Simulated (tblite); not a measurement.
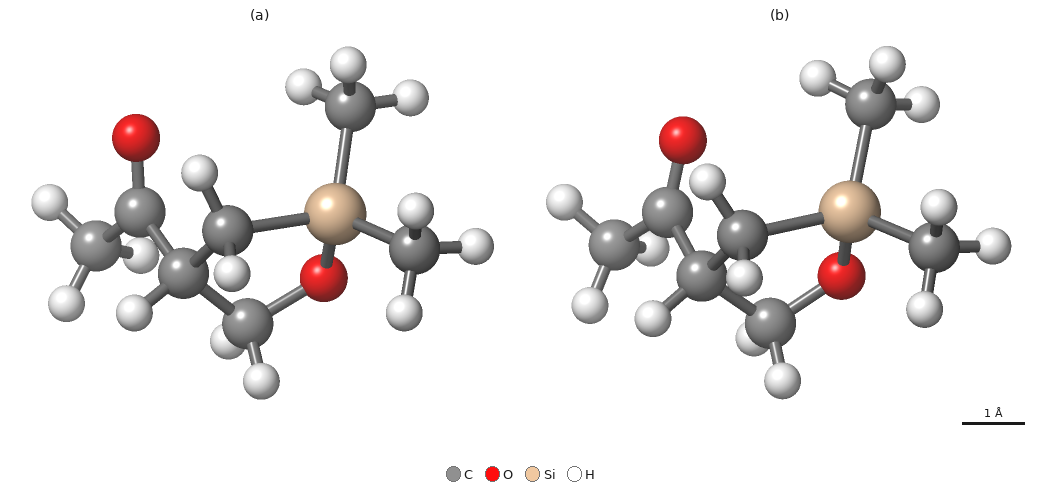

The structure of C7H14O2Si before (left) and after (right) a relaxation, at one scale.

A ball-and-stick model, seen at a tilt.

Method: tblite 0.8.0, GFN2-xTB geometry optimisation, gas phase. 

Describe what moved and what it gained.

An O atom moves most after the best rigid fit: 0.47 Å. By element the largest moves are O 0.47 Å, H 0.32 Å, C 0.13 Å, Si 0.12 Å. Some distances before and after: C–O 1.450 → 1.395 Å, C–Si 1.851 → 1.904 Å, C–C 1.557 → 1.527 Å, C–O 1.235 → 1.205 Å. Among the angles between lasting bonds that change: C–Si–C 111.4° → 117.9°, C–C–H 114.7° → 110.3°, C–C–H 109.0° → 113.1°. Over 85 geometry steps the energy falls by 28.0 kJ/mol. Cost: 1.5 s on 1 thread of Arm Neoverse N1, with other jobs on the host.
